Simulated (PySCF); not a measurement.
## Electronic structure of H₆N₃Si₂ (SMILES N[Si]1N[SiH2]N1) (doublet) in real space

The calculation's input:

```
{"job": {"kind": "epr", "basis": "pcH-1"}, "charge": 0, "multiplicity": 2}
N      2.150301    -0.389639    -0.577386
Si     0.556787     0.151482    -0.957210
N     -0.627658    -1.008284    -0.373858
Si    -1.543201     0.104785     0.589786
N     -0.276446     1.221451     0.176428
H      2.321226    -0.697412     0.371932
H      2.941045     0.125924    -0.926185
H     -0.849860    -1.934536    -0.687322
H     -1.552279    -0.236670     2.009225
H     -2.863659     0.446091     0.067025
H     -0.250831     2.219479     0.281602
```

Run with:

```sh
OMP_NUM_THREADS=1 python probes_run.py task.json out
```

Geometry: GFN2-xTB.

Method: UKS B3LYP, pcH-1 on H N Si, non-relativistic, mean-field spin-orbit, GIAO (PySCF).

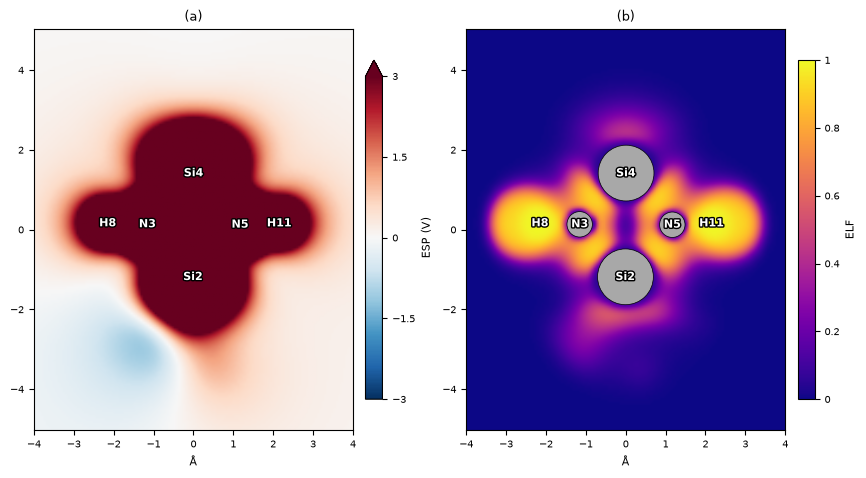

Figure 1. (a) molecular electrostatic potential; (b) electron localisation function on the plane of atoms N3, Si4 and N5. Grey discs cover the atomic cores in the ELF map.

**What do the fields say about this system?**

- The section cuts through Si, N and H sites.
- Si–N (1.73 Å): the ELF peaks at about 0.90 between the atoms; a polar covalent bond.
- N–H (1.00 Å): the ELF climbs to about 1 towards the hydrogen, as it does in any bond to H (a covalent bond by its length).
- Si–N (1.77 Å): the ELF peaks at about 0.90 between the atoms (a polar covalent bond).
- In this plane, outside the dense part of the molecule, the potential is most negative (−1.1 V) near N1, which lies off the plane.

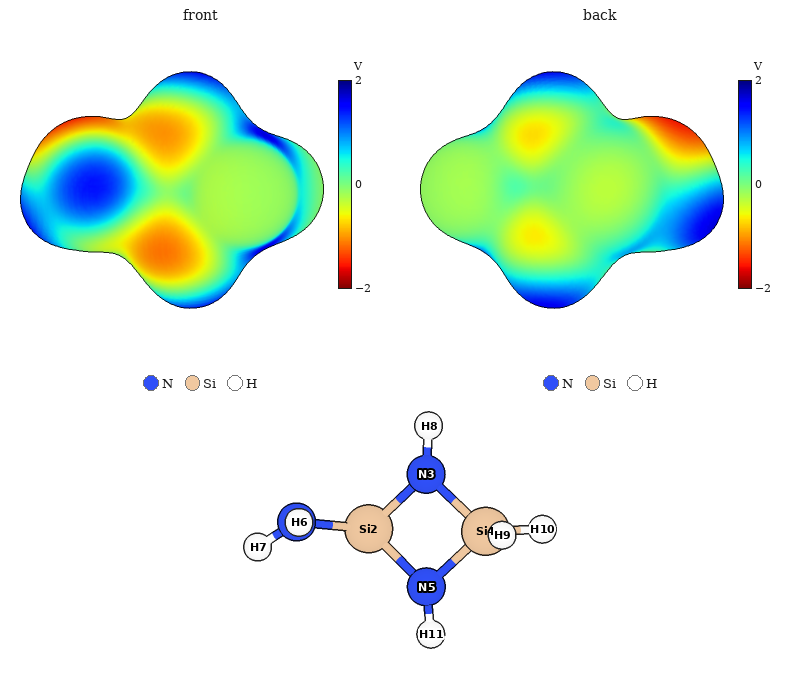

Figure 2. The electrostatic potential painted on the density surface at 0.002 e/bohr³, seen from the front and from behind; the colour scale runs from red (negative) to blue (positive). The bare structure is drawn below in the same view.

**Which sites attract a positive test charge, and which a negative one?**

A positive charge is drawn to the negative regions and a negative charge to the positive ones. The most negative region (about −1.5 V) lies over N1, the most positive (about +1.6 V) over Si4 and H7. N1 is a likely acceptor of a hydrogen bond.

Time and hardware: the PySCF run behind this (11 atoms in its input) took 26 s of wall time on one thread of Intel Xeon 6975P-C, with a peak memory of 0.7 GiB. The host was shared, so the time is rough.
